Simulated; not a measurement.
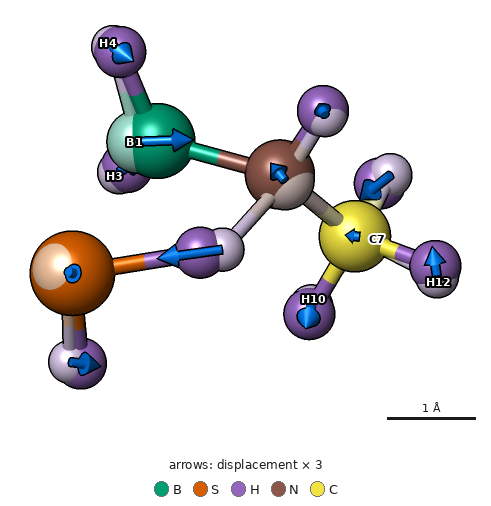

A saddle-point search of CH8BNS (coarse preliminary run). The starting structure is drawn faded, the final one solid; blue arrows show the displacements, magnified 3 times. The two geometries are superimposed by the best rigid fit.

Style: ball-and-stick. Shown at a tilt.

The reaction that was planned forms B1–N6, S2–H5 and breaks B1–S2, H5–N6 (atoms numbered from 1 in input order).

The calculation used RKS PBE0-D4/def2-SVP.

Question: What happened in the run?

Answer: The search converged after 16 steps with a largest force component of 0.011 eV/Å and a curvature of −6.50 eV/Å² along the mode that it followed. An H atom moves most after the best rigid fit: 0.26 Å. Largest moves by element: H 0.26 Å, B 0.22 Å, N 0.10 Å, S 0.09 Å, C 0.06 Å. Some distances before and after: H–S 1.795 → 1.485 Å, B–N 1.802 → 1.514 Å, H–N 1.337 → 1.558 Å, B–H 1.205 → 1.211 Å. New bonds form: H–S (1.79 → 1.49 Å). Bond angles that change, for instance: H–B–H 123.7° → 119.0°. The run took of the order of 4 core-minutes on a shared host.
